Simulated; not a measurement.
Consider Zn4CO5 (slab).

Input

```
crystal:
  lattice:
    - [6.5414714888, 0.0, 0.0]
    - [-3.2707357444, 5.6650804874, 0.0]
    - [0.0, 0.0, 18.35]
  atoms:
    - { symbol: Zn, position: [0.1666666667, 0.3333333333, 0.2179836512] }
    - { symbol: Zn, position: [0.1666666667, 0.8333333333, 0.2179836512] }
    - { symbol: Zn, position: [0.6666666667, 0.3333333333, 0.2179836512] }
    - { symbol: Zn, position: [0.6666666667, 0.8333333333, 0.2179836512] }
    - { symbol: O, position: [0.3333333333, 0.1666666667, 0.2179836512] }
    - { symbol: O, position: [0.3333333333, 0.6666666667, 0.2179836512] }
    - { symbol: O, position: [0.8333333333, 0.1666666667, 0.2179836512] }
    - { symbol: O, position: [0.8333333333, 0.6666666667, 0.2179836512] }
    - { symbol: O, position: [0.4166666667, 0.5, 0.3651226158] }
    - { symbol: C, position: [0.4166666667, 0.5, 0.4277929155] }
basis:
  ecutwfc: 420
kpoints:
  mp_grid: { grid: [6, 6, 1] }
hamiltonian:
  xc: pbe
  dispersion: d3bj
scf:
  occupations: { method: gaussian, width: 0.05 }
output:
  forces: true
  eigenvalues: true
  write_density: true
  write_potential: true
  elf: true
  volumetric_format: npy
efield:
  axis: 3
  dipole_correction: true
  ramp_width: 0.04
```

Launched as:

```sh
dft run input.yaml --threads 1 --pin off --max-ram 3072MiB --backend cpu --events-out ev --progress --plain --runs-dir out
```

Not relaxed (largest force 1.7 eV/Å).

All numbers below come from DFT PBE+D3(BJ), scalar-relativistic, plane waves, PAW.

> What will maps of the valence pseudo-density and electron localisation function show?

Zn–O (1.89 Å): ρ at the midpoint is about 0.73 e/Å³; the ELF peaks at about 0.85 in the valence shell of O, 0.6 Å from its nucleus, and is about 0.30 at the midpoint; no shared electron pair shows on this line.

> Does the calculation make it a metal, or give it a gap?

It is gapped, with a Kohn–Sham gap of 1.7 eV on the k-point mesh, an upper bound to the gap of this method.

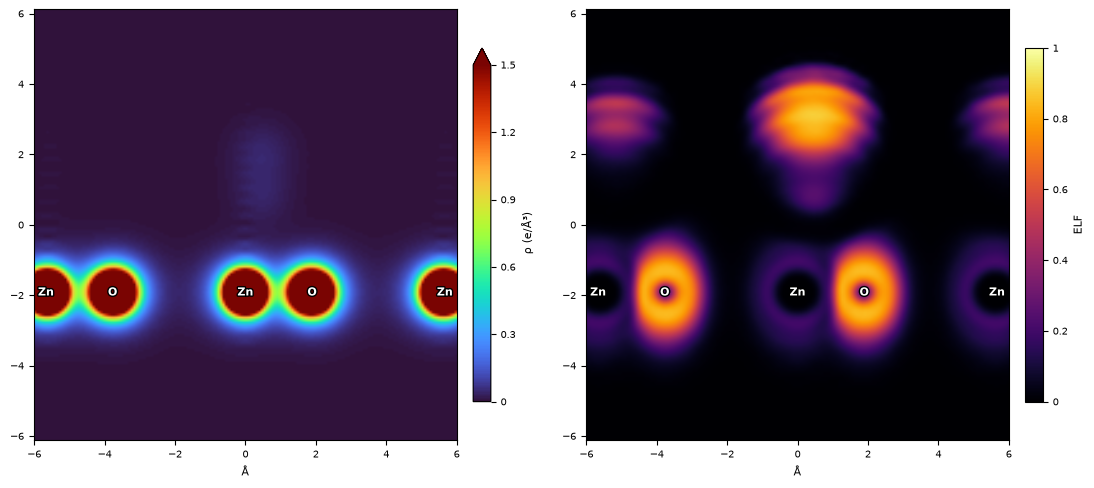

Computed valence pseudo-density and electron localisation function on the (110) plane of the calculation cell, a cut from vacuum to vacuum, in this order. 

Core electrons are frozen (PAW), and the valence fields are smoothed inside the atomic spheres.

The PBE+D3(BJ) single point behind this (10 atoms in its input) took 22 s (wall time) on one thread of AMD EPYC 9R45 (Zen 5), with a peak memory of 0.98 GiB. The host was shared, and the program was a development build.
